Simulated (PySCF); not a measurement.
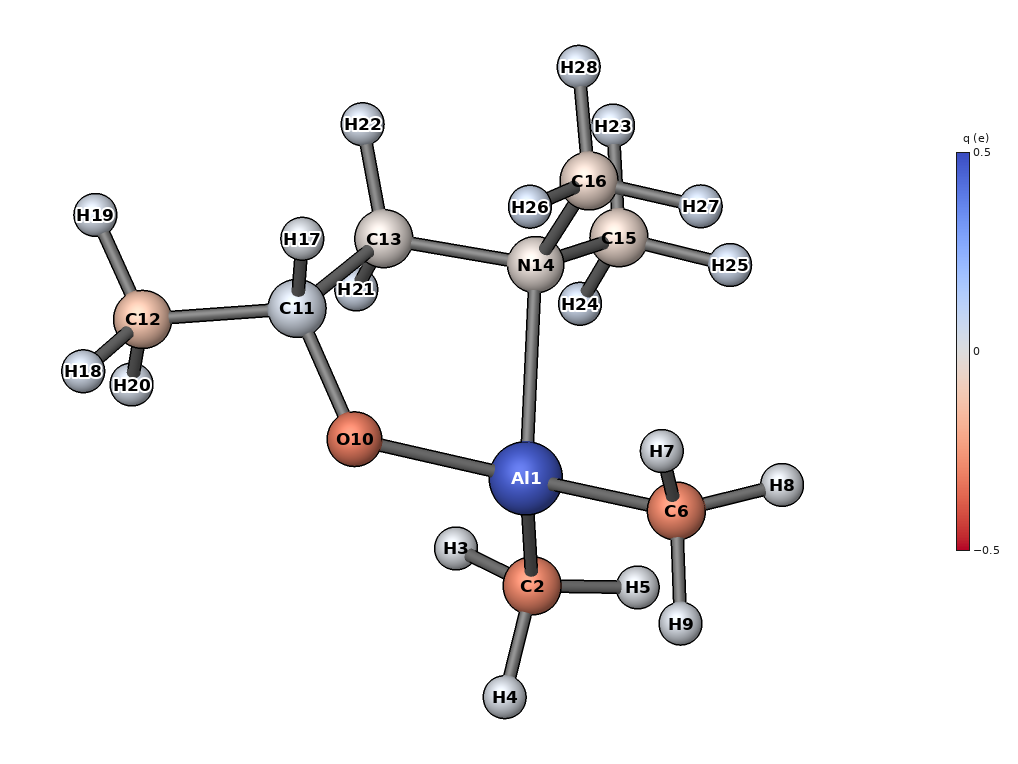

Atoms are coloured by their Hirshfeld charges. Computed geometry: PBE0-D3(BJ)/def2-SVP optimisation. No frequency run is at hand to confirm it as a minimum. Level of theory: PBE0/pcSseg-1 (pcSseg-2 on Al), gas phase (PySCF 2.14.0).

> Which atom carries the highest charge (most positive or least negative)?

Al1 (0.46 e).

> And the lowest?

O10 (−0.31 e).

Give the Hirshfeld charges atom by atom.

```
atom  value (e)
 Al1       0.46
  C2      −0.29
  H3       0.02
  H4       0.03
  H5       0.02
  C6      −0.29
  H7       0.02
  H8       0.02
  H9       0.03
 O10      −0.31
 C11       0.04
 C12      −0.12
 C13      −0.02
 N14      −0.03
 C15      −0.05
 C16      −0.05
 H17       0.02
 H18       0.05
 H19       0.04
 H20       0.04
 H21       0.05
 H22       0.04
 H23       0.04
 H24       0.06
 H25       0.06
 H26       0.06
 H27       0.06
 H28       0.04
```

Cost: the PBE0/pcSseg-1 Al:pcSseg-2 NMR shielding run behind this (28 atoms in its input) took 78 s of wall time on 2 threads of Intel Xeon Platinum 8259CL, with a peak memory of 2.2 GiB. The host was shared with other jobs, which can slow a run.
